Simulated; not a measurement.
**LuHg (CsCl type): response to moved atoms and strain**

Aim: move atoms of LuHg (CsCl type) or strain its cell, and read the forces, the stress and the rise in energy.

Computed with an electronic-structure code (DFT PBEsol, scalar-relativistic, plane waves, PAW, unless a step's input says otherwise).

### 1 Starting point

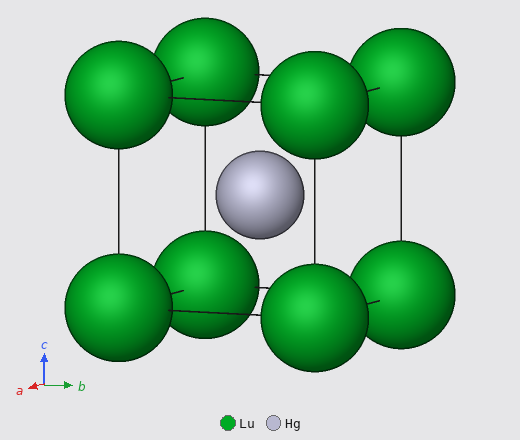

Start, viewed slightly off an axis; lutetium green, mercury light grey. Atoms on the faces are drawn again on the opposite ones.

Coordinates:

```
CELL_PARAMETERS angstrom
3.58829 0.00000 0.00000
0.00000 3.58829 0.00000
0.00000 0.00000 3.58829
ATOMIC_POSITIONS crystal
Lu 0.00000 0.00000 0.00000
Hg 0.50000 0.50000 0.50000
```

This cell comes from an earlier session at PBEsol: 23.101 Å³/atom at 0.01 GPa, on a 8×8×8 mesh.

The changes: atom 1 (Lu) moved 0.2 Å along y; strain e5 = +0.03, atoms carried along.

### 2 Atom 1 (Lu) moved 0.2 Å along y

input.yaml

```yaml
crystal:
  lattice:
    - [3.5882905736, 0.0, 0.0]
    - [0.0, 3.5882905736, 0.0]
    - [0.0, 0.0, 3.5882905736]
  atoms:
    - { symbol: Lu, position: [0.0, 0.0557368462, 0.0] }
    - { symbol: Hg, position: [0.5, 0.5, 0.5] }
basis:
  ecutwfc: 420
  ecutrho_ratio: 4
kpoints:
  mp_grid: { grid: [8, 8, 8] }
hamiltonian:
  xc: pbesol
scf:
  occupations: { method: gaussian, width: 0.05 }
output:
  forces: true
  stress: true
  eigenvalues: true
  write_density: true
  write_potential: true
  elf: true
  volumetric_format: npy
```

Launch:

```console
$ dft run input.yaml --threads 4 --pin off --max-ram 4096MiB --backend cpu --events-out ev --progress --plain --runs-dir out
```

Log:

```text
Warning: RAYON_NUM_THREADS=4 ignored (pool sized by the plan → 4); use --threads N
Engine: dft, x86_64-unknown-linux-gnu
Pseudopotentials: kind: paw
Pseudopotential: Lu, paw, valence charge 25, recommended cutoff 420 eV (normal), Lu.paw
Pseudopotential: Hg, paw, valence charge 20, recommended cutoff 420 eV (normal), Hg.paw
Functional definition: PBEsol
  exchange = pbesol_x
  correlation = pbesol_c
Crystal: 2 atoms, lattice volume = 46.202 Å³
Basis set: ecut = 420 eV, 895 PW (Γ), exchange–correlation on 48×48×48 points (8 copies of the dense FFT grid, shifted against one another)
Bands: 27, of which v1, the nominal top of the filled ones, is band 23 counted from 1 (22 counted from 0)
Symmetry: 8 space group operations
Space group: P4mm (ITA 99), of the structure as read, at distance tolerance 3.6e-5 Å
k-points: 75 of 512 (time reversal used)
Non-local potential: Lu, projectors of the file, l = 0: 3, l = 1: 2, l = 2: 2, l = 3: 3
Non-local potential: Hg, projectors of the file, l = 0: 3, l = 1: 2, l = 2: 2, l = 3: 1
PAW form: soft (Blöchl's): semilocal exchange-correlation on the pseudo side does not see the compensation charge
PAW frozen core: Lu, regenerated for the run's functional, and the local potential with it (the file was generated under x = pbe(κ = 0.804, μ = 0.2195149727645171), c = pbe(β = 0.06672455060314922))
PAW frozen core: Hg, regenerated for the run's functional, and the local potential with it (the file was generated under x = pbe(κ = 0.804, μ = 0.2195149727645171), c = pbe(β = 0.06672455060314922))
PAW one-centre angular grid: Lu, 590 points (default); XC on 64 Gauss nodes
PAW one-centre angular grid: Hg, 590 points (default); XC on 64 Gauss nodes
Initial density: superposition of atomic densities (neutral atoms: chi_scale 0, normalization atom), corrected by the library's trained network
Initial wavefunctions: pseudopotential atomic-orbital guess
Functional: x = pbesol(κ = 0.804, μ = 0.12345679012345678), c = pbesol(β = 0.046)
SCF iter   1: F=—  HF=-28280.514336 eV  |F-HF|=—  |Δ(HF+E_count)|=         —  Δρ=2.75e-3  dr2=3.14e-3  ethr=1.77e-3  ⟨swp⟩=5.6  Hψ=10256  notcnv=0
preconditioner: auto → Kerker (q_TF=auto, 2.716 Å⁻¹)  [metal: Δε(μ)=0.027 eV  Ē_g=12.242 eV  σ=0.050 eV  W_gap=0.29  n_scr=18 (ndim 8)  ℏωp=32.3 eV  f_vac=0.000  D(μ)=2.41/eV (n_scr^D=26)]
SCF iter   2: F=—  HF=-28280.512640 eV  |F-HF|=—  |Δ(HF+E_count)|=   1.70e-3  Δρ=1.35e-3  dr2=6.03e-4  ethr=6.98e-6  ⟨swp⟩=3.2  Hψ=5641  notcnv=0  defer=19
SCF iter   3: F=—  HF=-28280.512552 eV  |F-HF|=—  |Δ(HF+E_count)|=   8.81e-5  Δρ=6.18e-4  dr2=1.76e-4  ethr=1.34e-6  ⟨swp⟩=3.3  Hψ=4460  notcnv=0  defer=19
SCF iter   4: F=—  HF=-28280.512435 eV  |F-HF|=—  |Δ(HF+E_count)|=   1.17e-4  Δρ=3.38e-4  dr2=3.77e-5  ethr=3.92e-7  ⟨swp⟩=2.9  Hψ=4071  notcnv=0  defer=19
SCF iter   5: F=—  HF=-28280.512415 eV  |F-HF|=—  |Δ(HF+E_count)|=   2.06e-5  Δρ=4.85e-5  dr2=1.43e-6  ethr=8.37e-8  ⟨swp⟩=2.0  Hψ=3616  notcnv=0  defer=19
SCF iter   6: F=—  HF=-28280.512414 eV  |F-HF|=—  |Δ(HF+E_count)|=   4.24e-7  Δρ=1.80e-5  dr2=1.51e-7  ethr=3.19e-9  ⟨swp⟩=3.1  Hψ=4867  notcnv=0  defer=19
SCF iter   7: F=-28280.512414 eV  HF=-28280.512414 eV  |F-HF|=2.00e-9  |Δ(HF+E_count)|=   2.14e-8  Δρ=4.12e-6  dr2=7.04e-9  ethr=2.22e-10  ⟨swp⟩=14.4  Hψ=21105  notcnv=0
SCF 1 converged in 7 iterations: F = -28280.512414 eV  dr2 = 7.04e-9
  Residual-converged pass: ⟨swp⟩=1.0  Hψ=2325  notcnv=0  max |occ|·‖R‖ = 7.0e-9 eV (tolerance 1.0e-8 eV)  dr2=7.04e-9  dr2_onsite=4.33e-10  max |Δocc| = 4.0e-11
SCF converged after 7 iterations
Free energy (F): -28280.512414 eV
Harris-Foulkes:  -28280.512414 eV  (|F-HF|=2.00e-9)
Internal energy: -28280.509413 eV  (E = F + TS)
E sigma→0 (E₀):  -28280.510913 eV
Entropy (-TS):   -0.003002 eV (-1.501 meV/atom)
Fermi energy:    16.994707 eV
--- Per-component energies (eV) ---
  E_band       = -299.035981
  E_kinetic    = 1023.601593
  E_local      = -8711.020082  (includes V_loc(G=0)·N_el)
  E_nonlocal   = 654.814236
  E_hartree    = 3673.376026
  E_xc         = -437.380983
  E_vxc        = -521.807063  (∫ρ·V_xc dr)
  E_paw        = -17053.994148  (= ΣΔE_a)
  E_vpaw       = -91.377315  (= ΣTr[D̂ρ^β])
  E_aug_tail   = 0.000914  (compensation charges beyond the density's cutoff)
  E_ewald      = -7431.427787
  E_core_change = 1.520819  (= ΣΔE_core)
  E_smearing   = -0.003002  (= −TS)
  E_closure    = -0.000000  (closes the sum)
  Σ components = -28280.512414   (vs F -28280.512414, Δ=0.00e0)
--- Forces (eV/Å), atoms counted from 1 ---
  atom   1  Lu     0.00000000    -0.53349017     0.00000000
  atom   2  Hg     0.00000000     0.53351019     0.00000000
  max |Σ_I F_I| component: 2.00e-5 eV/Å
--- Stress (GPa, compression-positive) ---
        1.176081      -0.000000       0.000000
       -0.000000       0.193629       0.000000
        0.000000       0.000000       1.176081
  P = ⅓ Tr σ = 0.8486 GPa (8.486 kbar)
--- Band table (eV; the first three rows and the last of 75) ---
  k-point 0: bands = ["-98.7502", "-47.1004", "-47.1004", "-47.0959", "-39.7648", "-10.3705", "-10.3705", "-10.3704", "8.0611", "8.8630", "8.9017", "9.5584", "9.5971", "9.5971", "11.4840", "11.4840", "11.4844", "11.4876", "11.4896", "11.4896", "11.5131", "17.2787", "17.4758", "21.2765", "21.2765", "21.5144", "21.7253"]
  k-point 1: bands = ["-98.7502", "-47.1010", "-47.1004", "-47.0959", "-39.7639", "-10.4005", "-10.3686", "-10.3683", "8.3027", "8.9084", "8.9691", "9.5315", "9.5686", "9.6031", "11.4810", "11.4850", "11.4859", "11.4880", "11.4955", "11.4993", "11.5210", "17.1745", "17.3397", "20.1645", "20.3014", "20.5824", "21.4036"]
  k-point 2: bands = ["-98.7502", "-47.1025", "-47.1003", "-47.0958", "-39.7617", "-10.4719", "-10.3639", "-10.3632", "8.8670", "8.9629", "9.3375", "9.4746", "9.5033", "9.6104", "11.4685", "11.4927", "11.4927", "11.4963", "11.5111", "11.5160", "11.5365", "15.9669", "17.2176", "19.1200", "19.2921", "20.3800", "21.3300"]
  k-point 74: bands = ["-98.7501", "-47.1038", "-47.1038", "-47.0993", "-39.7473", "-10.5225", "-10.5225", "-10.5210", "9.1471", "9.1653", "9.1653", "10.0670", "10.0724", "11.4052", "11.4776", "11.4786", "11.4786", "11.5110", "11.5110", "11.5110", "14.5430", "14.8820", "14.8820", "15.7274", "22.1604", "22.2267", "22.2267"]
```

It took 3.9 s on 4 threads of an x86-64 CPU, shared host; peak memory 0.49 GiB.

In short: volume 23.101 Å³/atom, pressure 0.85 GPa, no gap.

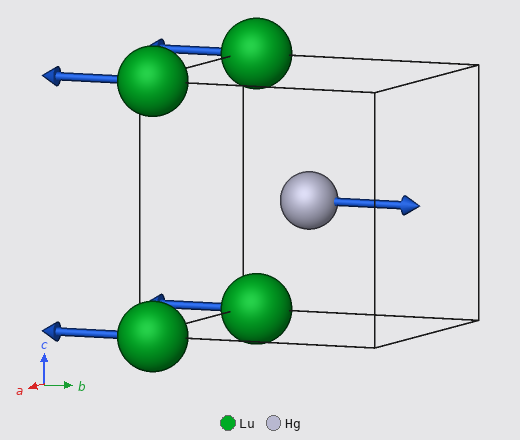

Forces on the atoms; the longest arrow is 0.53 eV/Å.

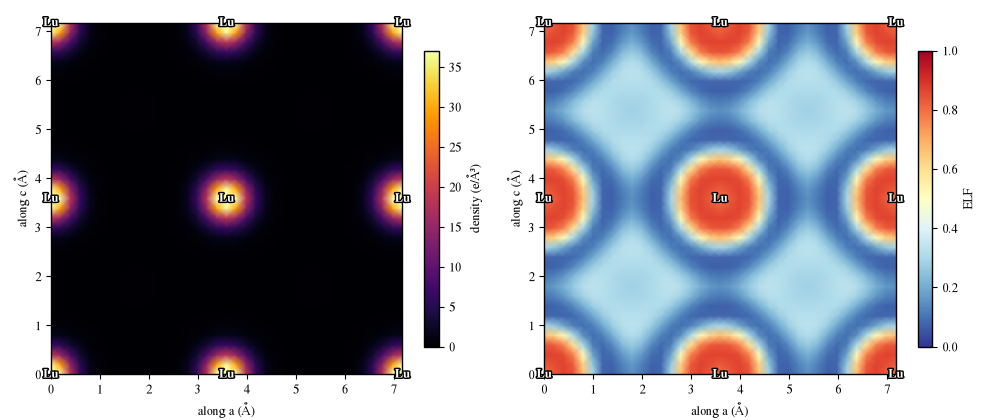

Density (left) and ELF (right) in a lattice plane of the grid's cell (edges 3.59 and 3.59 Å, at 0.056 of the third edge), which holds Lu. Only atoms in the plane are labelled; the density scale stops at 37.06 e/Å³. Both are smooth fields of the valence electrons: close to the nuclei they are not physical.

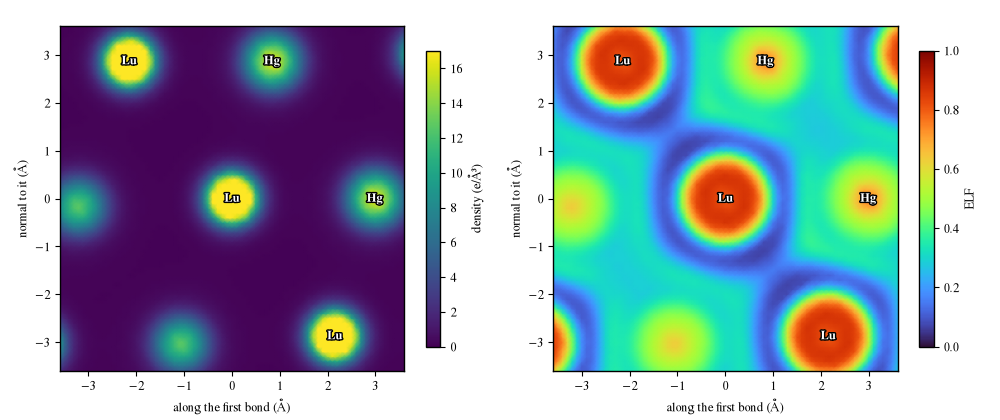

Density and ELF in the plane through atom 1 (Lu) and two of its nearest Hg neighbours; the density scale stops at 17.03 e/Å³.

### 3 Strain e5 = +0.03, atoms carried along

input.yaml

```yaml
crystal:
  lattice:
    - [3.5882905736, 0.0, 0.0538243586]
    - [0.0, 3.5882905736, 0.0]
    - [0.0538243586, 0.0, 3.5882905736]
  atoms:
    - { symbol: Lu, position: [0.0, 0.0, 0.0] }
    - { symbol: Hg, position: [0.5, 0.5, 0.5] }
basis:
  ecutwfc: 420
  ecutrho_ratio: 4
kpoints:
  mp_grid: { grid: [8, 8, 8] }
hamiltonian:
  xc: pbesol
scf:
  occupations: { method: gaussian, width: 0.05 }
output:
  forces: true
  stress: true
  eigenvalues: true
```

Launch:

```console
$ dft run input.yaml --threads 4 --pin off --max-ram 4096MiB --backend cpu --events-out ev --progress --plain --runs-dir out
```

Log:

```text
Warning: RAYON_NUM_THREADS=4 ignored (pool sized by the plan → 4); use --threads N
Engine: dft, x86_64-unknown-linux-gnu
Pseudopotentials: kind: paw
Pseudopotential: Lu, paw, valence charge 25, recommended cutoff 420 eV (normal), Lu.paw
Pseudopotential: Hg, paw, valence charge 20, recommended cutoff 420 eV (normal), Hg.paw
Functional definition: PBEsol
  exchange = pbesol_x
  correlation = pbesol_c
Crystal: 2 atoms, lattice volume = 46.192 Å³
Basis set: ecut = 420 eV, 907 PW (Γ), exchange–correlation on 48×48×48 points (8 copies of the dense FFT grid, shifted against one another)
Bands: 27, of which v1, the nominal top of the filled ones, is band 23 counted from 1 (22 counted from 0)
Symmetry: 8 space group operations
Space group: Cmmm (ITA 65), of the structure as read, at distance tolerance 3.6e-5 Å
k-points: 105 of 512
Non-local potential: Lu, projectors of the file, l = 0: 3, l = 1: 2, l = 2: 2, l = 3: 3
Non-local potential: Hg, projectors of the file, l = 0: 3, l = 1: 2, l = 2: 2, l = 3: 1
PAW form: soft (Blöchl's): semilocal exchange-correlation on the pseudo side does not see the compensation charge
PAW frozen core: Lu, regenerated for the run's functional, and the local potential with it (the file was generated under x = pbe(κ = 0.804, μ = 0.2195149727645171), c = pbe(β = 0.06672455060314922))
PAW frozen core: Hg, regenerated for the run's functional, and the local potential with it (the file was generated under x = pbe(κ = 0.804, μ = 0.2195149727645171), c = pbe(β = 0.06672455060314922))
PAW one-centre angular grid: Lu, 590 points (default); XC on 64 Gauss nodes
PAW one-centre angular grid: Hg, 590 points (default); XC on 64 Gauss nodes
Initial density: superposition of atomic densities (neutral atoms: chi_scale 0, normalization atom), corrected by the library's trained network
Initial wavefunctions: pseudopotential atomic-orbital guess
Functional: x = pbesol(κ = 0.804, μ = 0.12345679012345678), c = pbesol(β = 0.046)
SCF iter   1: F=—  HF=-28280.562385 eV  |F-HF|=—  |Δ(HF+E_count)|=         —  Δρ=2.68e-3  dr2=3.28e-3  ethr=1.77e-3  ⟨swp⟩=5.6  Hψ=14401  notcnv=0
preconditioner: auto → Kerker (q_TF=auto, 2.716 Å⁻¹)  [metal: Δε(μ)=0.035 eV  Ē_g=12.231 eV  σ=0.050 eV  W_gap=0.37  n_scr=18 (ndim 8)  ℏωp=32.3 eV  f_vac=0.000  D(μ)=1.77/eV (n_scr^D=18)]
SCF iter   2: F=—  HF=-28280.560604 eV  |F-HF|=—  |Δ(HF+E_count)|=   1.78e-3  Δρ=1.32e-3  dr2=6.15e-4  ethr=7.30e-6  ⟨swp⟩=3.2  Hψ=7911  notcnv=0  defer=19
SCF iter   3: F=—  HF=-28280.560438 eV  |F-HF|=—  |Δ(HF+E_count)|=   1.66e-4  Δρ=6.65e-4  dr2=2.17e-4  ethr=1.37e-6  ⟨swp⟩=3.2  Hψ=6004  notcnv=0  defer=19
SCF iter   4: F=—  HF=-28280.560325 eV  |F-HF|=—  |Δ(HF+E_count)|=   1.13e-4  Δρ=3.35e-4  dr2=3.93e-5  ethr=4.81e-7  ⟨swp⟩=2.9  Hψ=6036  notcnv=0  defer=19
SCF iter   5: F=—  HF=-28280.560304 eV  |F-HF|=—  |Δ(HF+E_count)|=   2.09e-5  Δρ=5.04e-5  dr2=1.03e-6  ethr=8.74e-8  ⟨swp⟩=2.0  Hψ=5007  notcnv=0  defer=19
SCF iter   6: F=-28280.560304 eV  HF=-28280.560304 eV  |F-HF|=1.34e-9  |Δ(HF+E_count)|=   1.40e-7  Δρ=1.63e-5  dr2=8.18e-8  ethr=2.22e-10  ⟨swp⟩=8.9  Hψ=21884  notcnv=0
SCF 1 converged in 6 iterations: F = -28280.560304 eV  dr2 = 8.18e-8
SCF converged after 6 iterations
Free energy (F): -28280.560304 eV
Harris-Foulkes:  -28280.560304 eV  (|F-HF|=1.34e-9)
Internal energy: -28280.558098 eV  (E = F + TS)
E sigma→0 (E₀):  -28280.559201 eV
Entropy (-TS):   -0.002206 eV (-1.103 meV/atom)
Fermi energy:    17.004753 eV
--- Per-component energies (eV) ---
  E_band       = -298.425012
  E_kinetic    = 1023.165500
  E_local      = -8685.675720  (includes V_loc(G=0)·N_el)
  E_nonlocal   = 654.813741
  E_hartree    = 3661.025354
  E_xc         = -437.239626
  E_vxc        = -521.619212  (∫ρ·V_xc dr)
  E_paw        = -17053.911037  (= ΣΔE_a)
  E_vpaw       = -91.166728  (= ΣTr[D̂ρ^β])
  E_aug_tail   = 0.000912  (compensation charges beyond the density's cutoff)
  E_ewald      = -7444.258042
  E_core_change = 1.520819  (= ΣΔE_core)
  E_smearing   = -0.002206  (= −TS)
  E_closure    = 0.000000  (closes the sum)
  Σ components = -28280.560304   (vs F -28280.560304, Δ=0.00e0)
--- Forces (eV/Å), atoms counted from 1 ---
  atom   1  Lu     0.00000000     0.00000000     0.00000000
  atom   2  Hg    -0.00000000     0.00000000    -0.00000000
  max |Σ_I F_I| component: 2.48e-29 eV/Å
--- Stress (GPa, compression-positive) ---
        0.076988       0.000000      -1.208534
        0.000000       0.141935       0.000000
       -1.208534       0.000000       0.076988
  P = ⅓ Tr σ = 0.0986 GPa (0.986 kbar)
--- Band table (eV; the first three rows and the last of 105) ---
  k-point 0: bands = ["-98.7083", "-47.0676", "-47.0571", "-47.0462", "-39.7769", "-10.3816", "-10.3767", "-10.3743", "8.0689", "8.9235", "8.9266", "9.5877", "9.6301", "9.6720", "11.4685", "11.4702", "11.4708", "11.4746", "11.4759", "11.4772", "11.4947", "17.4583", "17.4595", "21.4787", "21.4881", "21.5332", "21.5439"]
  k-point 1: bands = ["-98.7083", "-47.0679", "-47.0571", "-47.0465", "-39.7760", "-10.4080", "-10.3756", "-10.3747", "8.3098", "8.9478", "9.0180", "9.5768", "9.6039", "9.6616", "11.4686", "11.4734", "11.4743", "11.4756", "11.4827", "11.4828", "11.5021", "17.2502", "17.4051", "20.1662", "20.1747", "20.5834", "21.4562"]
  k-point 2: bands = ["-98.7083", "-47.0686", "-47.0570", "-47.0471", "-39.7738", "-10.4786", "-10.3713", "-10.3700", "8.8829", "9.0055", "9.3788", "9.5319", "9.5453", "9.6568", "11.4562", "11.4828", "11.4838", "11.4869", "11.4993", "11.4995", "11.5207", "15.9853", "17.2718", "19.1232", "19.1313", "20.4053", "21.3295"]
  k-point 104: bands = ["-98.7082", "-47.0709", "-47.0605", "-47.0497", "-39.7594", "-10.5303", "-10.5279", "-10.5273", "9.1935", "9.1959", "9.1984", "10.1140", "10.1151", "11.3963", "11.4660", "11.4676", "11.4682", "11.4997", "11.4999", "11.5001", "14.8053", "14.8627", "14.9285", "15.4189", "22.1688", "22.3614", "22.5348"]
```

Wall time 2.4 s (4 threads of an x86-64 CPU, shared host); peak memory 0.45 GiB.

This gives: volume 23.096 Å³/atom, pressure 0.10 GPa, metallic.

### 4 The distortions side by side

| change | change of free energy (meV/atom) | largest force (eV/Å) | largest change of stress (GPa) |
| --- | --- | --- | --- |
| atom 1 (Lu) moved 0.2 Å along y | 26.11 | 0.534 | 1.17 |
| strain e5 = +0.03, atoms carried along | 2.17 | 0.000 | 1.21 |

Moving atom 1 by 0.20 Å meets a restoring force of 0.533 eV/Å along the move, a force constant of about 2.7 eV/Å². The strain e5 = +0.03 changes that stress component by -1.21 GPa (compression positive), a ratio of 40 GPa; that is a secant over a finite strain with the atoms carried along, not the elastic constant. No change lowers the energy by more than 0.5 meV/atom; other distortions weren't tried. Spin–orbit coupling is left out, though the cell holds Hg; in elements this heavy it can shift levels and gaps by tenths of an eV.
